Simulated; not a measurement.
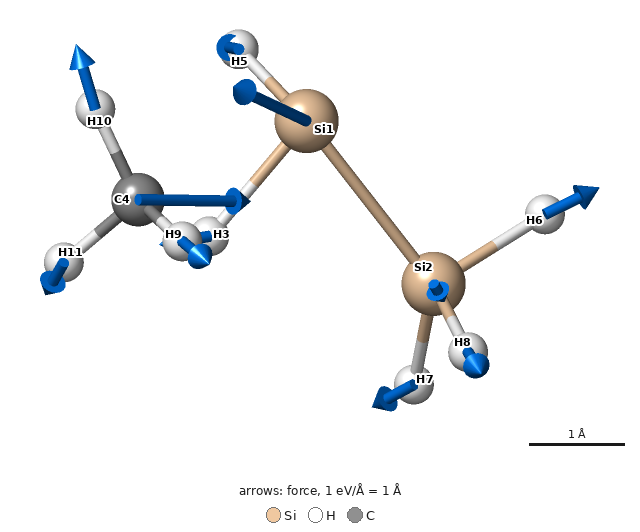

Starting geometry of CH8Si2 with the computed forces as blue arrows. Style: ball-and-stick. Shown at a tilt.

The reaction that was planned forms Si1–H3, Si1–C4 and breaks H3–C4 (atoms numbered from 1 in input order).

The calculation used an electronic-structure code, RKS PBE0-D4/def2-SVP.

Input file:
```yaml
crystal:
  periodic: [false, false, false]
  atoms:
    - {symbol: Si, position_ang: [-0.852000, 0.512000, 0.490700]}
    - {symbol: Si, position_ang: [1.344100, 0.976900, 0.876000]}
    - {symbol: H, position_ang: [-0.104200, -0.028700, -0.826100]}
    - {symbol: C, position_ang: [-1.006600, -1.305800, -0.788200]}
    - {symbol: H, position_ang: [-1.595900, 1.449500, -0.377800]}
    - {symbol: H, position_ang: [1.237700, 2.057100, 1.863000]}
    - {symbol: H, position_ang: [2.419700, 1.423300, -0.027200]}
    - {symbol: H, position_ang: [1.885300, -0.218000, 1.529700]}
    - {symbol: H, position_ang: [-0.604800, -2.056300, -0.127700]}
    - {symbol: H, position_ang: [-2.083300, -1.332300, -0.816600]}
    - {symbol: H, position_ang: [-0.640200, -1.477700, -1.795800]}
basis:
  gaussian: {orbitals: def2-SVP}
hamiltonian: {xc: pbe0, dispersion: d4}
relax: {f_tol: 0.04, max_steps: 150, escape_saddle: false, constraints: [{distance: [0, 2]}, {distance: [0, 3]}, {distance: [2, 3]}]}
```

Launched with:
```bash
dft run in.yaml --threads 4 --pin off --events-out ev --progress --plain --max-ram 9574MiB
```

Question: Is this structure relaxed? If not, where do the atoms go?

Answer: It isn't relaxed: the largest force vector, on C4, is 1.55 eV/Å. The final displacements have little in common with the starting forces (cosine between the two patterns 0.13). The energy falls by 0.300 eV in 10 accepted moves (11 points after the start). The largest force component left free by the constraints goes from 0.72 to 0.031 eV/Å. The line search rejected the trial step at point 9 of the run, counted from 0. H7 moves most after the best rigid fit: 0.61 Å. Largest moves by element: H 0.61 Å, Si 0.38 Å, C 0.09 Å. Near-neighbour distances that change, for instance: Si2–H3 2.451 → 1.967 Å, Si1–Si2 2.278 → 2.411 Å, Si1–H5 1.479 → 1.527 Å, Si2–H6 1.467 → 1.499 Å. Among the angles between lasting bonds that change: Si2–Si1–H5 117.1° → 94.2°, Si2–Si1–H3 76.0° → 54.3°, Si1–Si2–H7 131.4° → 121.3°. Cost: 10 s on 4 threads of Arm Neoverse V2 (shared host).
